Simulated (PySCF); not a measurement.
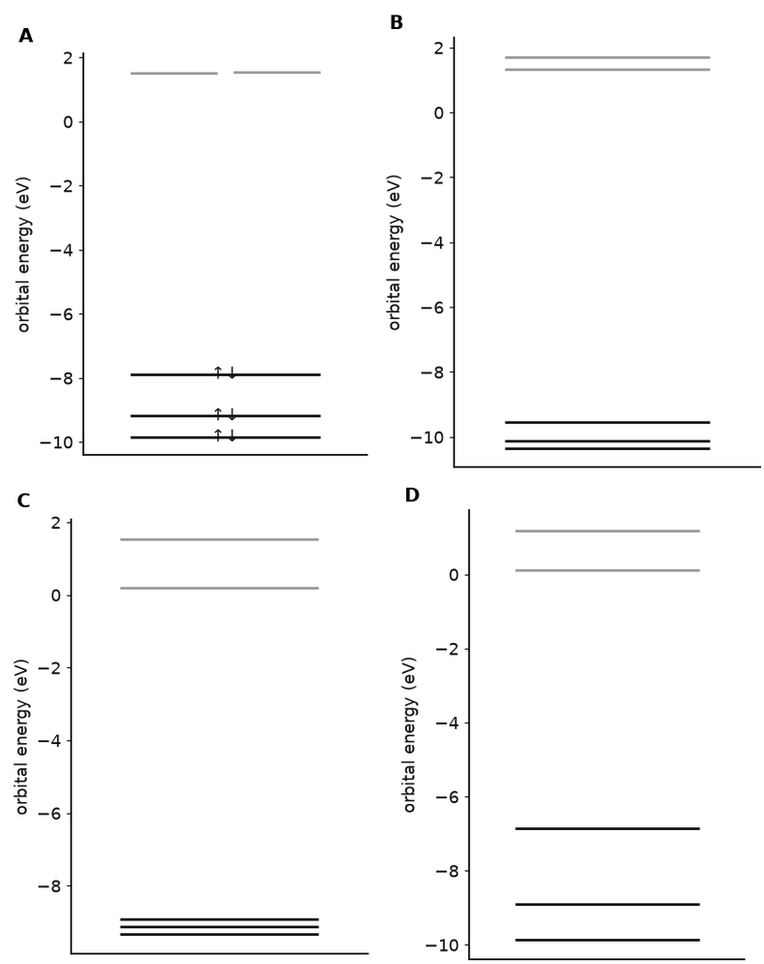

Kohn-Sham orbital energies near the frontier, CAM-B3LYP/def2-SVPD (IEF-PCM chloroform), PySCF, at a PBE0-D3(BJ)/def2-SVP geometry (no frequency check); empty levels in grey, levels within 0.03 eV side by side.

### Which panel belongs to which molecule?
1. C₅H₁₂Si, SMILES [SiH3]C1CCCC1
2. C₅H₁₂Si, SMILES CC(C)[SiH]1CC1
3. C₅H₉NO, SMILES CC/C=C/C(N)=O
4. C₅H₇FNP, SMILES C#C/P=C(\F)N(C)C

A: 2 (HOMO −7.89 eV, LUMO 1.51 eV)
B: 1 (HOMO −9.53 eV, LUMO 1.34 eV)
C: 3 (HOMO −8.92 eV, LUMO 0.19 eV)
D: 4 (HOMO −6.86 eV, LUMO 0.13 eV)

Limits of at least one run: empty levels above zero depend strongly on the basis; one conformer of a flexible molecule.

Time and hardware: 4 timed runs behind this (TDDFT CAM-B3LYP/def2-SVPD; inputs of 15 to 18 atoms) needed 47 to 74 s of wall time each, on one thread of Arm Neoverse N1 or Arm Neoverse V1. The hosts were shared with other jobs.
